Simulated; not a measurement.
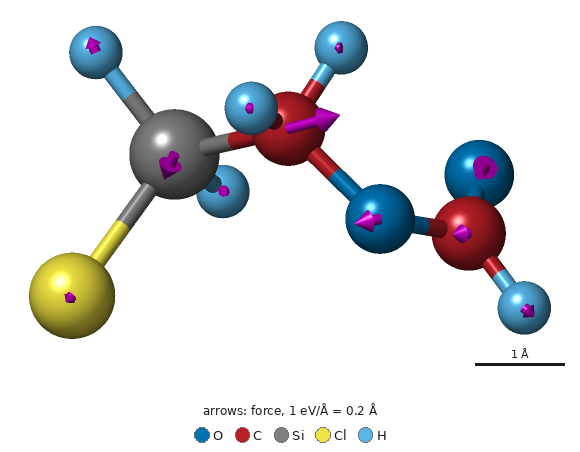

Starting geometry of C2H5ClO2Si (coarse preliminary run) with the computed forces as purple arrows. The picture is a ball-and-stick view, seen from a free direction.

The start comes from a force field.

Theory: RKS PBE-D4/def2-SVP. (force threshold 0.03 eV/Å; at most 200 steps)

**Is this structure relaxed? If not, where do the atoms go?**

It isn't relaxed: the largest force vector, on a C atom, is 3.43 eV/Å. The final displacements have little in common with the starting forces (cosine between the two patterns 0.23). The energy falls by 0.308 eV in 11 accepted moves (12 points after the start). The largest force component goes from 3.3 to 0.022 eV/Å. The line search rejected the trial step at point 3 of the run, counted from 0. The atom that moves furthest after the best rigid fit is an H atom (0.21 Å). Largest moves by element: H 0.21 Å, Cl 0.21 Å, O 0.20 Å, C 0.09 Å, Si 0.08 Å. Some distances before and after: C–Si 1.810 → 1.907 Å, H–Si 1.452 → 1.502 Å, C–O 1.486 → 1.446 Å, C–H 1.096 → 1.119 Å. Among the angles between lasting bonds that change: O–C–Si 122.4° → 112.7°, O–C–H 103.8° → 110.0°, H–C–H 104.8° → 109.0°.

A run of the calculation behind this (11 atoms in its input) needed 19 s of wall time on 4 threads of Arm Neoverse V1. The command was `dft run in.yaml --threads 4 --pin off --events-out ev --progress --plain --max-ram 10444MiB`. The host was shared, and the program was a development build.
